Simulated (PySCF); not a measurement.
**H$_{6}$F$_{6}$: spin–spin coupling calculation**

- system: H$_{6}$F$_{6}$
- method: B3LYP/pcJ-1 indirect spin-spin coupling, non-relativistic, gas phase (PySCF 2.14.0)

The geometry comes from this level: PBE0-D3(BJ)/def2-SVPD. Figures and captions count atoms from 1; the log counts them from 0 in places.

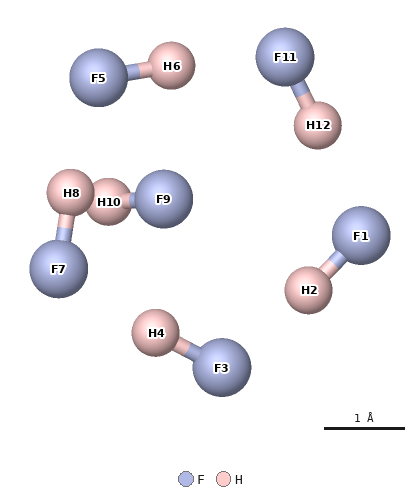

Fig. 1: The structure as given in the input (ball-and-stick view, seen at a tilt; atoms are numbered from 1 in the order of the input).

**The input**
```
{"job": {"kind": "j", "xc": "B3LYP", "basis": "pcJ-1"}, "charge": 0, "multiplicity": 1, "parts": [{"atoms": "0-1", "charge": 0, "multiplicity": 1}, {"atoms": "2-3", "charge": 0, "multiplicity": 1}, {"atoms": "4-5", "charge": 0, "multiplicity": 1}, {"atoms": "6-7", "charge": 0, "multiplicity": 1}, {"atoms": "8-9", "charge": 0, "multiplicity": 1}, {"atoms": "10-11", "charge": 0, "multiplicity": 1}]}
F     -0.013875    -1.395665    -1.592027
H     -0.308494    -1.846790    -0.794317
F     -0.618387    -2.618906     0.446328
H      0.136836    -2.686923     1.039000
F      3.238070    -1.686019     0.644929
H      2.932746    -1.308922    -0.190420
F      1.401980    -2.776452     1.838099
H      2.151855    -2.346604     1.409741
F      0.709043     0.116881     0.882780
H      0.718837     0.614593     1.657235
F      2.368621    -0.837779    -1.470589
H      1.421119    -1.001153    -1.547897
```

The first line tells a small driver script what to run in PySCF; the rest is the geometry in Å.

Run on 1 CPU thread, shared host.

Run as:
```bash
OMP_NUM_THREADS=1 python <driver script> task.json out
```

**Log**
```
coarse grid: 10240 points
cycle   1  E = -602.5401375462  dE = -8.496e-02  |g| = 1.111e+00  |ddm| = 1.765e+00
cycle   2  E = -602.4459962039  dE =  9.414e-02  |g| = 1.451e+00  |ddm| = 9.945e-01
cycle   3  E = -602.7140336440  dE = -2.680e-01  |g| = 4.861e-02  |ddm| = 5.506e-01
cycle   4  E = -602.7142764628  dE = -2.428e-04  |g| = 2.324e-02  |ddm| = 2.457e-02
cycle   5  E = -602.7143379107  dE = -6.145e-05  |g| = 6.898e-03  |ddm| = 1.063e-02
cycle   6  E = -602.7143437464  dE = -5.836e-06  |g| = 1.829e-04  |ddm| = 2.617e-03
final grid: 101856 points
cycle   7  E = -602.7486156475  dE = -3.039e-04  |g| = 4.209e-03  |ddm| = 1.804e-02
cycle   8  E = -602.7486156475  dE =  4.729e-11  |g| = 3.817e-03  |ddm| = 2.875e-03
cycle   9  E = -602.7486173492  dE = -1.702e-06  |g| = 8.258e-04  |ddm| = 1.666e-03
cycle  10  E = -602.7486174288  dE = -7.966e-08  |g| = 1.248e-04  |ddm| = 3.225e-04
cycle  11  E = -602.7486174301  dE = -1.298e-09  |g| = 7.456e-05  |ddm| = 7.251e-05
cycle  12  E = -602.7486174308  dE = -7.083e-10  |g| = 6.029e-06  |ddm| = 2.958e-05
converged SCF energy = -602.7486174308

Indirect spin-spin couplings (Hz)
  i      j    bonds     total        FC       PSO       DSO        SD
  0 F    1 H    1    405.346   301.536   111.884     2.786   -10.861
  0 F    2 F   99     28.829    78.453   -78.728     0.261    28.844
  0 F    3 H   99     -0.478    -0.789     0.919    -0.773     0.165
  0 F    4 F   99     -1.642    -0.870    -0.348    -0.212    -0.212
  0 F    5 H   99     -0.377    -0.516    -0.431     0.735    -0.164
  0 F    6 F   99     -1.672    -0.925    -0.340    -0.204    -0.203
  0 F    7 H   99      0.245    -0.022     0.049     0.328    -0.111
  0 F    8 F   99      9.862    14.204    -4.433     0.615    -0.523
  0 F    9 H   99      0.996     1.129     1.906    -1.952    -0.086
  0 F   10 F   99     36.131    86.859   -80.052     0.270    29.055
  0 F   11 H   99    -65.271   -68.351    -5.056     5.723     2.412
  1 H    2 F   99    -67.885   -68.426    -5.162     5.703         -
  1 H    4 F   99      0.256    -0.021     0.077     0.308    -0.109
  1 H    6 F   99     -0.333    -0.485    -0.441     0.760    -0.166
  1 H    8 F   99     -1.235    -0.372    -2.597     1.734         -
  1 H    9 H   99     -0.155    -0.022     1.433    -1.566         -
  1 H   10 F   99     -0.545    -0.830     0.913    -0.793     0.165
  2 F    4 F   99     -1.574    -0.826    -0.313    -0.212    -0.223
  2 F    5 H   99      0.367    -0.018     0.073     0.312         -
  2 F    6 F   99     20.265    69.525   -78.430     0.254    28.916
  2 F    7 H   99     -0.712    -0.891     0.948    -0.769         -
  2 F   10 F   99     -1.323    -0.537    -0.362    -0.214    -0.210
  2 F   11 H   99     -0.177    -0.489    -0.421     0.733         -
  3 H    4 F   99     -0.427    -0.591    -0.407     0.738    -0.166
  3 H    6 F   99    -64.664   -67.827    -5.049     5.671     2.540
  3 H   10 F   99      0.184    -0.086     0.067     0.313    -0.110
  4 F    5 H    1    398.199   298.239   108.158     2.823   -11.021
  4 F    6 F   99     30.889    82.870   -81.885     0.250    29.655
  4 F    7 H   99    -66.016   -69.279    -4.853     5.710     2.406
  4 F    8 F   99     -4.013     1.333    -6.131     0.404     0.380
  4 F    9 H   99     -0.300    -0.170     0.596    -0.695    -0.031
  4 F   10 F   99     40.713    92.300   -81.646     0.257    29.802
  4 F   11 H   99     -0.625    -0.907     0.910    -0.789     0.162
  5 H    6 F   99     -0.675    -0.959     0.899    -0.769     0.154
  5 H    8 F   99     -1.223    -0.130    -2.687     1.594         -
  5 H   10 F   99    -66.064   -69.208    -4.921     5.744     2.321
  6 F    7 H    1    398.202   296.112   110.304     2.780   -10.994
  6 F    8 F   99     -3.797     1.979    -6.664     0.382     0.506
  6 F    9 H   99     -0.258    -0.173     0.387    -0.430    -0.043
  6 F   10 F   99     -1.677    -0.925    -0.322    -0.211    -0.219
  6 F   11 H   99      0.257    -0.021     0.067     0.318    -0.108
  7 H    8 F   99     -1.006    -0.105    -2.299     1.399         -
  7 H   10 F   99     -0.351    -0.512    -0.415     0.745    -0.169
  8 F   10 F   99      2.047     6.789    -5.012     0.542    -0.270
  8 F   11 H   99     -1.007    -0.289    -2.556     1.838         -
  9 H   10 F   99      0.203     0.353     1.532    -1.622    -0.060
  9 H   11 H   99     -0.158    -0.014     1.662    -1.806         -
 10 F   11 H    1    402.699   300.781   110.089     2.803   -10.974

== part 1 alone, relaxed ==
coarse grid: 1712 points
cycle   1  E = -100.3920193091  dE = -3.075e-02  |g| = 5.279e-01  |ddm| = 6.930e-01
cycle   2  E = -100.3646640954  dE =  2.736e-02  |g| = 7.289e-01  |ddm| = 5.180e-01
cycle   3  E = -100.4342029045  dE = -6.954e-02  |g| = 2.144e-02  |ddm| = 2.793e-01
cycle   4  E = -100.4342674029  dE = -6.450e-05  |g| = 4.176e-03  |ddm| = 1.050e-02
cycle   5  E = -100.4342693865  dE = -1.984e-06  |g| = 7.746e-05  |ddm| = 1.447e-03
final grid: 16976 points
cycle   6  E = -100.4417506715  dE = -4.306e-05  |g| = 1.946e-03  |ddm| = 5.465e-03
cycle   7  E = -100.4417504933  dE =  1.782e-07  |g| = 2.160e-03  |ddm| = 1.527e-03
cycle   8  E = -100.4417510743  dE = -5.811e-07  |g| = 2.230e-04  |ddm| = 8.637e-04
cycle   9  E = -100.4417510801  dE = -5.764e-09  |g| = 1.195e-05  |ddm| = 7.814e-05
cycle  10  E = -100.4417510801  dE = -2.277e-11  |g| = 2.125e-06  |ddm| = 7.539e-06
converged SCF energy = -100.4417510801

Indirect spin-spin couplings (Hz)
  i      j    bonds     total        FC       PSO       DSO        SD
  0 F    1 H    1    365.074   153.470   218.341     0.320    -7.057
```

**Summary**

```tsv
quantity	value
outcome	converged
total energy	−602.748617 hartree
HOMO	−11.57 eV
LUMO	0.06 eV
dipole moment	2.34 D
wall time	36 s
peak memory	0.9 GiB
```

Hardware: one thread of Arm Neoverse V1. The machine was shared with other jobs.
